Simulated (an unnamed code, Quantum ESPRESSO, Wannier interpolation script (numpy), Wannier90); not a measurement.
# 2H TaSe2 monolayer: intrinsic spin Hall effect, part 3 of 3

How well does 2H TaSe2 monolayer turn a charge current into a spin current?

Quantum ESPRESSO and Wannier90; PBE, plane waves, spinors with spin–orbit coupling; Wannier interpolation.

So far. Step 10 (Berry-phase sums): The model follows the run's bands within 1.5 eV of the Fermi energy to 35 meV r.m.s. and 136 meV at worst, inside the 50 and 400 meV that were set as limits. Step 10 (Berry-phase sums): On the meshes from coarse to fine the spin Hall component z:xy at 300 K reads -0.227, -0.227 and -0.227 (hbar/e) e²/h. The last step changes it by under 1 %, so at the Fermi energy the sum has settled for this model.

## Step 11: Spin Hall conductivity by postw90

Level of this step: PBE plane-wave DFT on spinors with spin-orbit coupling, PseudoDojo norm-conserving fully relativistic potentials; Wannier interpolation, rigid bands, intrinsic parts (Wannier90).

postw90 gives one component by its own formula, as a check of size and sign.

w.win reads:

```
(the same file with)
berry = true
berry_task = shc
shc_method = qiao
berry_kmesh = 50 50 1
shc_alpha = 1
shc_beta = 2
shc_gamma = 3
kubo_adpt_smr = false
kubo_smr_fixed_en_width = 0.02
fermi_energy_min = 0.0380
fermi_energy_max = 2.0380
fermi_energy_step = 0.1
```

On the command line:

```bash
$ OMP_NUM_THREADS=1 mpirun -n 4 postw90.x w > shc.out
```

What it wrote:

```text
[excerpt: banners, tables of k-points and intermediate centres left out]
                                    SYSTEM
                                    ------
                              Lattice Vectors (Ang)
                    a_1     3.471418   0.000000   0.000000
                    a_2    -1.735709   3.006337   0.000000
                    a_3     0.000000   0.000000  16.760000
                   Unit Cell Volume:     174.91159  (Ang^3)
                        Reciprocal-Space Vectors (Ang^-1)
                    b_1     1.809976   1.044990  -0.000000
                    b_2     0.000000   2.089981   0.000000
                    b_3     0.000000  -0.000000   0.374892
 *----------------------------------------------------------------------------*
 |   Site       Fractional Coordinate          Cartesian Coordinate (Ang)     |
 +----------------------------------------------------------------------------+
 | ta   1   0.00000   0.00000   0.50000   |    0.00000   0.00000   8.38000    |
 | se   1   0.33333   0.66667   0.60007   |   -0.00000   2.00422  10.05714    |
 | se   2   0.33333   0.66667   0.39993   |   -0.00000   2.00422   6.70286    |
 *----------------------------------------------------------------------------*
 *-------------------------------- POSTW90 -----------------------------------*
 |  Number of Wannier Functions               :                28             |
 |  Number of electrons per state             :                 1             |
 |  Scissor shift applied to conduction bands :             0.000             |
 |  Number of valence bands                   :       not defined             |
 |  Fermi energy     :      21 steps from    0.038 to    2.038 eV             |
 |  Output verbosity (1=low, 5=high)          :                 1             |
[... cut ...]
 | Completeness relation is fully satisfied [Eq. (B1), PRB 56, 12847 (1997)]  |
 +----------------------------------------------------------------------------+
 |                  b_k Vectors (Ang^-1) and Weights (Ang^2)                  |
 |                  ----------------------------------------                  |
 |            No.         b_k(x)      b_k(y)      b_k(z)        w_b           |
 |            ---        --------------------------------     --------        |
 +----------------------------------------------------------------------------+
 |                           b_k Directions (Ang^-1)                          |
 |                           -----------------------                          |
 |            No.           x           y           z                         |
 |            ---        --------------------------------                     |
 +----------------------------------------------------------------------------+
 Reading restart information from file w.chk :
 written on   at 22:58:13 ... done
 Reading overlaps from w.mmn in get_AA_R
 Computed and read Wannier centres different. This can happen for guiding_centres=T
 Reading spin matrices from w.spn in get_SS_R : Created
 Reading spin matrices from w.spn in get_SHC_R : Created
 Reading overlaps from w.mmn in get_SHC_R
 Properties calculated in module  b e r r y
   * Spin Hall Conductivity
     Qiao's SHC (Phys.Rev.B 98.214402)
     Fermi energy scan
 Calculation started
   k-points       wall      diff
 Interpolation grid: 50 50 1
 Using fixed smearing
       fixed smearing width    0.020 eV
 Output data files related to Spin Hall conductivity:
   * w-shc-fermiscan.dat
 All done: postw90 exiting
```

T = 0 K, mesh [50, 50, 1]. The spin Hall conductivity, z:xy by shift of the Fermi energy, zero at the Fermi energy typed for the model:

| shift of the Fermi energy (eV) | spin Hall conductivity, z:xy ((hbar/e) e²/h) |
| --- | --- |
| -1.000 | 0.96 |
| -0.900 | 0.642 |
| -0.800 | 0.142 |
| -0.700 | 0.032 |
| -0.600 | 0.032 |
| -0.500 | 0.031 |
| -0.400 | 0.008 |
| -0.300 | -0.068 |
| -0.200 | -0.191 |
| -0.100 | -0.243 |
| 0.000 | -0.237 |
| 0.100 | -0.198 |
| 0.200 | -0.187 |
| 0.300 | -0.182 |
| 0.400 | -0.196 |
| 0.500 | -0.18 |
| 0.600 | -0.135 |
| 0.700 | -0.077 |
| 0.800 | -0.007 |
| 0.900 | 0.01 |
| 1.000 | 0.01 |

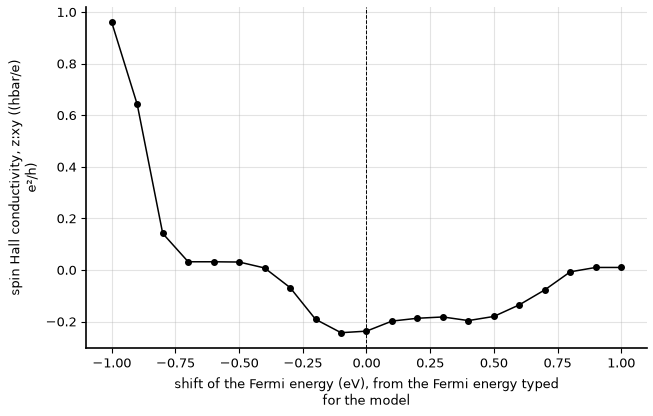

Spin Hall conductivity, z:xy against shift of the Fermi energy.

The scan is centred on the Fermi energy typed for the model. At zero temperature and on this coarse mesh it is a rough check: at zero shift it gives -0.237 against -0.227 from the script's dense sum, whose Fermi energy is moved by -16 meV.

## Step 12: By hand

The log gives -52.5 (ħ/e) × S/cm for a cell 16.76 Å high. A sheet's conductance is that value times the height: -52.5 S/cm × 16.76×10⁻⁸ cm = -0.880×10⁻⁵ S. One quantum is e²/h = 3.874×10⁻⁵ S, so the sheet carries -0.227 (ħ/e) × e²/h, whatever the vacuum.

## Step 13: What came out

| Property | Result |
| --- | --- |
| spin Hall conductivity z:xy (spin:current,field) at 300 K | -0.227 (hbar/e) e²/h |
| orbital Hall conductivity z:xy at 300 K, atom-centred L of all projected shells | 0.88 (hbar/e) e²/h |
| Wannier functions | 28, miss along the path 35 meV r.m.s. near the Fermi energy |

What this shows: The spin Hall conductivity z:xy is -0.227 (hbar/e) e²/h. The curvature on the map reaches about 4.0 Å². Only the intrinsic part is computed; wherever there are carriers, scattering adds side-jump and skew parts of either sign.

[Logs and program files are shortened in this print: banners, set-up blocks, solver, clock and traceback lines can be left out without a mark of their own.]

[Logs are printed without paths, hosts, clocks, repeated set-up lines and the standing remarks that a program may print on its own settings, such as how far it seeks lower states.]

[Hosts, paths, dates, database ids (printed as entryN), source tags and the programs' standing remarks are cut or masked in the printed files.]

[Where a cell is said to come from a database of computed structures, the database is the Materials Project.]

[Lattice constants of own cells that a recipe calls measured were typed without a cited source.]

[This study's Quantum ESPRESSO runs used version 7.5.]
